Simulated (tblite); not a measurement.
**Geometry relaxation, with input and output: B₂H₅O₆ (charge −1) (part 1 of 2)**

The run: geometry relaxation of B₂H₅O₆, charge −1, SMILES OB(O)O[B-](O)(O)O. Method and program: GFN2-xTB geometry optimisation, gas phase (tblite 0.8.0).

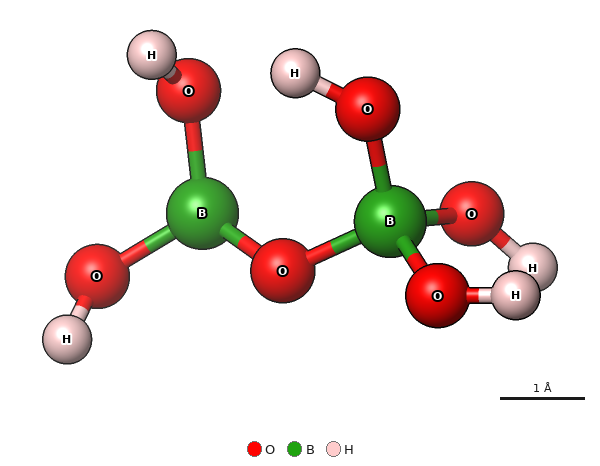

**Figure 1.** The input geometry (ball-and-stick view, seen at a tilt).

Input file:
```
{"job": {"kind": "relax", "xc": "GFN2-xTB", "basis": "xTB"}, "charge": -1, "multiplicity": 1}
O      1.908620     1.141735     0.918665
B      0.549316     0.791869     0.430127
O     -0.581750     1.193733     1.331115
O      0.395011    -0.487226    -0.277703
B      1.424319    -1.112788    -1.173906
O      1.026989    -2.543592    -1.481827
O      2.729797    -1.108336    -0.486095
O      1.506636    -0.334861    -2.438494
H      2.368854     0.709259     1.665603
H     -1.252426     0.572896     1.705499
H      1.349478    -3.016047    -2.254549
H      2.904329    -0.799593     0.415320
H      1.067068    -0.567560    -3.295696
```

The first line tells a small driver script what to run in tblite; the rest is the geometry in Å.

Machine: 1 CPU thread, shared host.

Run as:
```bash
OMP_NUM_THREADS=1 python <driver script> task.json out
```

What the program printed:
```
step      E/eV     max force
  0    -810.82307    5.535
  1    -811.60553    3.572
  2    -811.99590    6.566
  3    -812.36798    0.874
  4    -812.45812    0.690
  5    -812.54849    1.208
  6    -812.63630    1.043
  7    -812.69672    0.787
  8    -812.73654    0.460
  9    -812.77017    0.769
 10    -812.80481    0.833
 11    -812.84230    0.629
 12    -812.87557    0.451
 13    -812.90163    0.437
 14    -812.92339    0.544
 15    -812.94347    0.615
 16    -812.96880    0.493
 17    -812.98805    0.376
 18    -813.00404    0.335
 19    -813.01055    0.260
 20    -813.02237    0.272
 21    -813.03171    0.427
 22    -813.04485    0.572
 23    -813.04348    1.008
 24    -813.06796    0.327
 25    -813.07830    0.282
 26    -813.09474    0.374
 27    -813.10169    0.354
 28    -813.11446    0.287
 29    -813.12153    0.281
 30    -813.12859    0.261
 31    -813.13402    0.225
 32    -813.13756    0.439
 33    -813.14414    0.218
 34    -813.14869    0.192
 35    -813.15271    0.151
 36    -813.15502    0.134
 37    -813.15830    0.146
 38    -813.16106    0.161
 39    -813.16404    0.158
 40    -813.16719    0.158
 41    -813.17105    0.202
 42    -813.17506    0.214
 43    -813.17984    0.300
 44    -813.18667    0.337
 45    -813.20139    0.685
 46    -813.21579    0.607
 47    -813.22399    1.251
 48    -813.26954    0.629
 49    -813.31513    0.835
 50    -813.35474    1.402
 51    -813.38636    0.876
 52    -813.43457    1.194
 53    -813.46784    0.915
 54    -813.49941    0.585
 55    -813.52415    0.669
 56    -813.52846    1.523
 57    -813.54994    0.643
 58    -813.56319    0.423
 59    -813.57374    0.306
 60    -813.59466    0.394
 61    -813.60067    0.327
 62    -813.61076    0.309
 63    -813.62132    0.341
 64    -813.63011    0.314
 65    -813.63998    0.324
 66    -813.64979    0.368
 67    -813.66260    0.318
 68    -813.67528    0.387
 69    -813.68461    0.353
 70    -813.69187    0.218
 71    -813.69555    0.169
 72    -813.69879    0.145
 73    -813.70261    0.102
 74    -813.70444    0.080
 75    -813.70531    0.072
 76    -813.70583    0.057
 77    -813.70646    0.066
 78    -813.70745    0.080
 79    -813.70884    0.085
 80    -813.71037    0.085
 81    -813.71171    0.080
 82    -813.71287    0.098
 83    -813.71394    0.095
 84    -813.71512    0.106
 85    -813.71671    0.125
 86    -813.71914    0.193
 87    -813.72185    0.296
 88    -813.72576    0.186
 89    -813.72844    0.186
 90    -813.73043    0.075
 91    -813.73140    0.227
 92    -813.73304    0.108
 93    -813.73433    0.080
 94    -813.73518    0.096
 95    -813.73646    0.074
 96    -813.73776    0.118
 97    -813.73923    0.175
 98    -813.74020    0.157
 99    -813.74166    0.083
100    -813.74363    0.087
101    -813.74510    0.169
102    -813.74693    0.136
103    -813.74809    0.229
104    -813.74877    0.225
105    -813.75079    0.136
106    -813.75268    0.135
107    -813.75530    0.117
108    -813.75598    0.120
109    -813.75712    0.086
110    -813.75805    0.112
111    -813.75883    0.100
112    -813.75927    0.076
113    -813.75957    0.050
114    -813.76006    0.048
115    -813.76039    0.053
116    -813.76068    0.062
117    -813.76084    0.058
118    -813.76097    0.041
119    -813.76112    0.036
120    -813.76127    0.045
121    -813.76141    0.042
122    -813.76154    0.039
123    -813.76168    0.051
124    -813.76184    0.044
125    -813.76200    0.036
126    -813.76217    0.031
127    -813.76231    0.034
128    -813.76243    0.035
129    -813.76253    0.035
130    -813.76260    0.026
131    -813.76264    0.033
132    -813.76266    0.018
133    -813.76267    0.017
134    -813.76270    0.016
135    -813.76274    0.029
136    -813.76282    0.039
137    -813.76291    0.035
138    -813.76300    0.022
139    -813.76307    0.023
140    -813.76313    0.030
141    -813.76318    0.026
142    -813.76321    0.018
143    -813.76323    0.015
144    -813.76325    0.019
145    -813.76329    0.027
146    -813.76338    0.037
147    -813.76352    0.037
148    -813.76374    0.041
149    -813.76398    0.059
150    -813.76426    0.059
151    -813.76454    0.041
152    -813.76465    0.056
153    -813.76477    0.031
154    -813.76484    0.020
155    -813.76489    0.022
156    -813.76493    0.017
157    -813.76496    0.018
158    -813.76497    0.013
159    -813.76498    0.013
160    -813.76499    0.010
161    -813.76500    0.014
162    -813.76502    0.013
163    -813.76504    0.012
164    -813.76507    0.016
165    -813.76511    0.021
166    -813.76516    0.022
167    -813.76520    0.017
168    -813.76523    0.018
169    -813.76526    0.020
170    -813.76529    0.016
171    -813.76532    0.010
172    -813.76533    0.008
```

Trajectory as extended XYZ (Å, eV, eV/Å), 26 frames, from step=0 to step=172:
```
13
Properties=species:S:1:pos:R:3:forces:R:3 step=0 energy=-810.82307
O     1.9086    1.1417    0.9187   -1.2230   0.6700  -0.3390
B     0.5493    0.7919    0.4301    0.2100  -5.2930   1.6040
O    -0.5817    1.1937    1.3311    0.9050  -0.1630  -0.5730
O     0.3950   -0.4872   -0.2777   -0.1830   3.9820   1.5000
B     1.4243   -1.1128   -1.1739    0.4300  -0.4670  -0.4890
O     1.0270   -2.5436   -1.4818   -0.6230   0.1540   0.7280
O     2.7298   -1.1083   -0.4861    0.6990  -0.4560  -0.4410
O     1.5066   -0.3349   -2.4385    0.0750   0.3810  -0.7790
H     2.3689    0.7093    1.6656   -1.2720   0.2290  -0.9190
H    -1.2524    0.5729    1.7055    1.2480   0.4200  -1.3090
H     1.3495   -3.0160   -2.2545    0.3220   0.8740   0.1700
H     2.9043   -0.7996    0.4153   -0.9500  -0.0340  -0.8770
H     1.0671   -0.5676   -3.2957    0.3600  -0.2960   1.7240
13
Properties=species:S:1:pos:R:3:forces:R:3 step=7 energy=-812.69672
O     1.7872    1.2180    0.9219    0.3730  -0.0250  -0.1380
B     0.5868    0.5376    0.5941    0.0610   0.2170  -0.3480
O    -0.4349    1.1528    1.3430   -0.1190  -0.5430   0.0740
O     0.4322   -0.4345   -0.2730    0.0700   0.4740   0.6250
B     1.4588   -1.0912   -1.1933    0.0900  -0.3270   0.0350
O     0.9234   -2.4554   -1.4203   -0.2990   0.1460  -0.2040
O     2.7849   -1.2093   -0.5825   -0.0670  -0.0190   0.1730
O     1.5992   -0.3131   -2.4163   -0.0710  -0.0170  -0.2110
H     2.2601    0.7331    1.5886    0.1900   0.0020   0.0660
H    -1.1721    0.5743    1.5099   -0.3540  -0.0800  -0.3110
H     1.3884   -2.8333   -2.1654    0.1220   0.0140   0.0660
H     2.7408   -0.7801    0.2635    0.1370   0.1470   0.0610
H     1.0413   -0.6592   -3.1121   -0.1340   0.0120   0.1120
13
Properties=species:S:1:pos:R:3:forces:R:3 step=14 energy=-812.92339
O     1.8682    1.2581    0.8959   -0.3040  -0.1250   0.2630
B     0.6477    0.5685    0.6404   -0.2140  -0.1160  -0.4870
O    -0.4339    1.0073    1.4283    0.2510  -0.0170   0.0440
O     0.4952   -0.3914   -0.2332   -0.1540   0.1740   0.2230
B     1.4486   -1.0958   -1.1739   -0.0500  -0.0850   0.0350
O     0.8064   -2.3894   -1.5059    0.0440   0.0540   0.1570
O     2.7534   -1.2937   -0.5236   -0.2160  -0.1470   0.0110
O     1.6013   -0.3338   -2.4182    0.0560   0.1570  -0.0860
H     2.2976    0.7635    1.5862    0.2730   0.1420   0.1500
H    -1.2424    0.5211    1.2687    0.1430  -0.0660  -0.2120
H     1.4350   -2.8023   -2.0936    0.0460  -0.2000   0.0030
H     2.7679   -0.6973    0.2192    0.1560   0.1080  -0.1380
H     0.9512   -0.6754   -3.0324   -0.0320   0.1220   0.0370
13
Properties=species:S:1:pos:R:3:forces:R:3 step=21 energy=-813.03171
O     1.8515    1.2621    0.9685   -0.0300  -0.1350  -0.0880
B     0.6634    0.5501    0.6545   -0.0860  -0.2500  -0.1760
O    -0.4321    0.9187    1.4446   -0.0670   0.1780   0.0070
O     0.4543   -0.3656   -0.2603    0.3260   0.2030   0.1850
B     1.4174   -1.1105   -1.1686   -0.1170   0.0520   0.1050
O     0.7705   -2.3823   -1.5249   -0.0380   0.0290   0.0080
O     2.6667   -1.3784   -0.4567    0.0220   0.0710  -0.0300
O     1.6124   -0.3091   -2.4027    0.0730  -0.1120   0.0940
H     2.3879    0.8335    1.6293   -0.0750  -0.0650   0.0090
H    -1.2012    0.4878    1.0755   -0.0890  -0.0570   0.0740
H     1.4455   -2.8592   -2.0043    0.0110  -0.1310   0.0550
H     2.8574   -0.6114    0.0803    0.0410   0.0500  -0.2030
H     0.9025   -0.5963   -2.9771    0.0280   0.1670  -0.0390
13
Properties=species:S:1:pos:R:3:forces:R:3 step=28 energy=-813.11446
O     1.8455    1.1965    0.9789    0.1290   0.2560  -0.0140
B     0.6424    0.5368    0.6553    0.0340  -0.1750  -0.1060
O    -0.4760    0.9720    1.3820   -0.0820  -0.0450   0.0950
O     0.4705   -0.3828   -0.2508   -0.1840  -0.0130  -0.0320
B     1.4077   -1.1470   -1.1535    0.0200   0.0600  -0.0610
O     0.7322   -2.4038   -1.4950    0.1410   0.0520  -0.0540
O     2.6682   -1.3915   -0.4581    0.0610   0.1670   0.0750
O     1.6827   -0.3323   -2.3664   -0.0190  -0.0490   0.0120
H     2.3630    0.8024    1.6743   -0.1440  -0.1600  -0.0040
H    -1.2350    0.4579    1.0999    0.0740   0.0970  -0.0200
H     1.4207   -2.9527   -1.8714   -0.0750  -0.0250   0.0810
H     2.9396   -0.5146   -0.1786    0.0840  -0.1690  -0.0770
H     0.9347   -0.4013   -2.9585   -0.0380   0.0050   0.1060
13
Properties=species:S:1:pos:R:3:forces:R:3 step=35 energy=-813.15271
O     1.8369    1.2007    0.9793    0.0350   0.0060   0.0070
B     0.6354    0.5348    0.6378   -0.0480  -0.0320  -0.0160
O    -0.4717    0.9581    1.3885   -0.1130   0.0360   0.0380
O     0.4471   -0.3863   -0.2621   -0.0060   0.0320  -0.1220
B     1.4167   -1.1438   -1.1529    0.0320  -0.0050  -0.0490
O     0.7374   -2.3934   -1.4989   -0.0200  -0.0430   0.0490
O     2.6683   -1.3699   -0.4447    0.1080  -0.0830   0.0640
O     1.7104   -0.3404   -2.3561   -0.0150   0.0900  -0.0300
H     2.2873    0.7280    1.6730    0.0480  -0.0540  -0.0280
H    -1.2383    0.4760    1.0777   -0.0120   0.0270   0.0160
H     1.4048   -3.0226   -1.7681    0.0540   0.0720   0.0690
H     3.0413   -0.4967   -0.3244    0.0040  -0.0570  -0.0150
H     0.9206   -0.3049   -2.8911   -0.0690   0.0100   0.0170
13
Properties=species:S:1:pos:R:3:forces:R:3 step=42 energy=-813.17506
O     1.8155    1.1701    1.0018   -0.0450   0.0010   0.1390
B     0.6043    0.5381    0.6180    0.0370   0.1130   0.1600
O    -0.5034    0.9583    1.3791   -0.0690  -0.0200  -0.0910
O     0.4326   -0.3392   -0.3233    0.0340  -0.1870   0.0320
B     1.4401   -1.1315   -1.1617   -0.1630   0.1130   0.0070
O     0.7667   -2.3871   -1.4676   -0.0320  -0.1780  -0.0950
O     2.6801   -1.3811   -0.4427    0.0610   0.2010  -0.0420
O     1.7088   -0.3203   -2.3646   -0.0460  -0.0480  -0.1490
H     2.2806    0.6228    1.6305    0.0380  -0.0440  -0.1490
H    -1.2870    0.5023    1.0673    0.0830   0.0410  -0.0110
H     1.4453   -3.0444   -1.6222   -0.0240   0.0940   0.0720
H     3.1443   -0.5430   -0.4454   -0.0230  -0.0840   0.0460
H     0.8684   -0.2055   -2.8111    0.1480  -0.0010   0.0820
13
Properties=species:S:1:pos:R:3:forces:R:3 step=49 energy=-813.31513
O     1.7268    1.1165    1.2174    0.1930  -0.7810   0.2230
B     0.5574    0.5334    0.6670    0.1820   0.3180   0.1450
O    -0.5971    1.0329    1.3047    0.0590  -0.2480  -0.1850
O     0.4468   -0.3251   -0.3127    0.0940  -0.0440   0.0300
B     1.4161   -1.1203   -1.1909    0.1560   0.2520   0.2470
O     0.7865   -2.4245   -1.4476    0.3160   0.3340   0.0650
O     2.6974   -1.3579   -0.4891   -0.1210  -0.0330   0.0170
O     1.6794   -0.3401   -2.4212   -0.1160  -0.0660   0.3000
H     2.3896    0.4248    1.3775   -0.3700   0.4410  -0.5140
H    -1.3480    0.5252    0.9975   -0.0390   0.1010  -0.1020
H     1.5433   -2.9984   -1.3542   -0.1330  -0.3100  -0.0280
H     3.2677   -0.5928   -0.5596   -0.2010   0.0410  -0.1420
H     0.8303   -0.0344   -2.7307   -0.0200  -0.0060  -0.0570
13
Properties=species:S:1:pos:R:3:forces:R:3 step=56 energy=-813.52846
O     1.7119    0.9176    1.4087   -1.1660   0.6140   0.3510
B     0.5549    0.5053    0.7508   -0.0650  -0.0340  -0.0090
O    -0.6451    1.0246    1.2539   -0.0660  -0.0290   0.0700
O     0.4806   -0.3145   -0.2721   -0.0130  -0.1130  -0.0300
B     1.4431   -1.0948   -1.1305   -0.0130   0.0240  -0.0550
O     0.8404   -2.3948   -1.4026   -0.3100   0.1680  -0.1060
O     2.7479   -1.3144   -0.4682   -0.1870   0.3480  -0.0290
O     1.6605   -0.2837   -2.3633    0.2190  -0.1250   0.2690
H     2.3918    0.3874    1.0560    1.1650  -0.8220  -0.5350
H    -1.3628    0.5679    0.8089    0.1140   0.1400   0.0080
H     1.4978   -3.0484   -1.1960    0.1710  -0.1470   0.0750
H     3.2598   -0.5536   -0.7284    0.2630   0.0390  -0.0310
H     0.8153    0.0407   -2.6593   -0.1120  -0.0630   0.0230
13
Properties=species:S:1:pos:R:3:forces:R:3 step=63 energy=-813.62132
O     1.7029    0.7863    1.3802    0.1770  -0.0580  -0.1140
B     0.5168    0.4587    0.7526   -0.0840  -0.0880   0.0500
O    -0.6651    1.0114    1.2830    0.3380   0.0390   0.0250
O     0.4142   -0.3418   -0.2893    0.0530   0.0920   0.0230
B     1.4655   -1.0560   -1.1107   -0.1360  -0.0020   0.1360
O     0.8700   -2.3627   -1.3893    0.1220  -0.0930  -0.1280
O     2.7788   -1.1835   -0.4279   -0.2040   0.0410   0.2400
O     1.6709   -0.2514   -2.3175    0.1780   0.0150  -0.0260
H     2.3834    0.2682    0.9180   -0.1980  -0.0050   0.1370
H    -1.3824    0.6700    0.7551   -0.1290  -0.0340  -0.0530
H     1.4701   -3.0450   -1.1006    0.1000   0.0150   0.0670
H     3.3702   -0.5431   -0.8181   -0.0480   0.0040  -0.1580
H     0.8010    0.0284   -2.5773   -0.1700   0.0760  -0.1980
13
Properties=species:S:1:pos:R:3:forces:R:3 step=70 energy=-813.69187
O     1.7178    0.7072    1.3520   -0.0490  -0.0520  -0.0300
B     0.5125    0.4292    0.7510   -0.0220   0.0320  -0.0290
O    -0.6183    1.0519    1.2934   -0.0420   0.0070   0.0510
O     0.3514   -0.3726   -0.2970   -0.0220   0.0850   0.0420
B     1.4311   -1.0254   -1.0981   -0.0850  -0.0130  -0.0020
O     0.9658   -2.3786   -1.4387    0.1360  -0.0530  -0.0120
O     2.7134   -1.0652   -0.3306    0.1320  -0.0870  -0.1500
O     1.6718   -0.2136   -2.3095   -0.0890  -0.0280   0.0910
H     2.3425    0.1241    0.8711   -0.0580   0.0110   0.0650
H    -1.3907    0.7548    0.8115    0.0750   0.0010  -0.0190
H     1.5441   -3.0272   -1.0361   -0.0340   0.2010   0.0240
H     3.3414   -0.5607   -0.8476   -0.0450  -0.0440  -0.0390
H     0.8133    0.0156   -2.6633    0.1030  -0.0590   0.0060
```
